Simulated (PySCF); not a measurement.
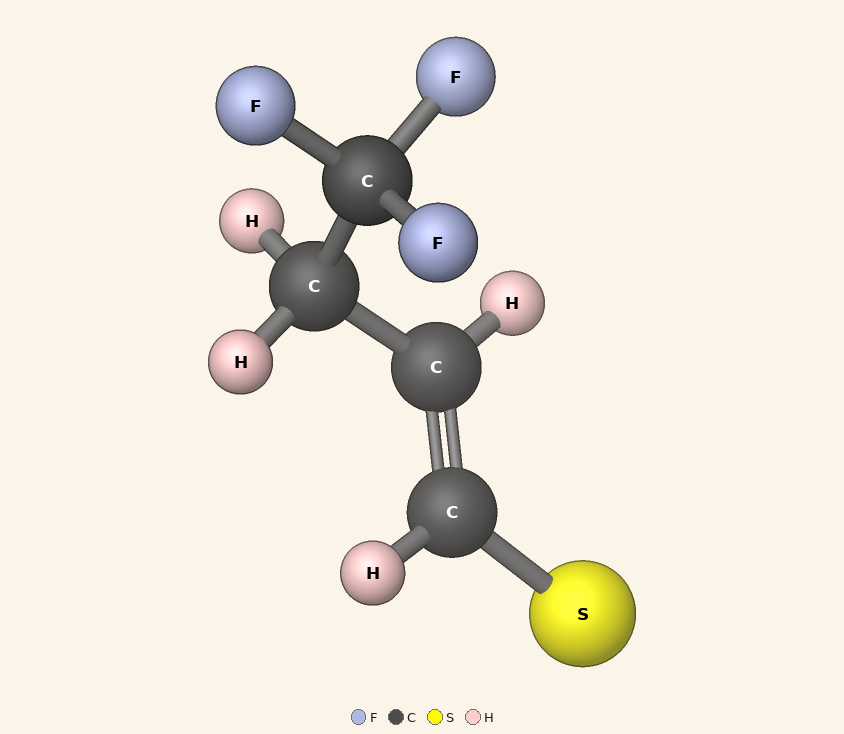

Charge −1, singlet. Geometry: an end point of a reaction path computed with GFN2-xTB. Properties computed with PBE0/pcSseg-1, gas phase (PySCF 2.14.0).

Computed properties:

The species is C₄H₄F₃S⁻ (`FC(F)(F)C/C=C/[S-]`).
- HOMO energy (Kohn–Sham orbital): −0.21 eV

The PBE0/pcSseg-1 NMR shielding run behind this (12 atoms in its input) took 16 s on one thread of Arm Neoverse V1, with a peak memory of 0.76 GiB. The host was shared with other jobs, which can slow a run.
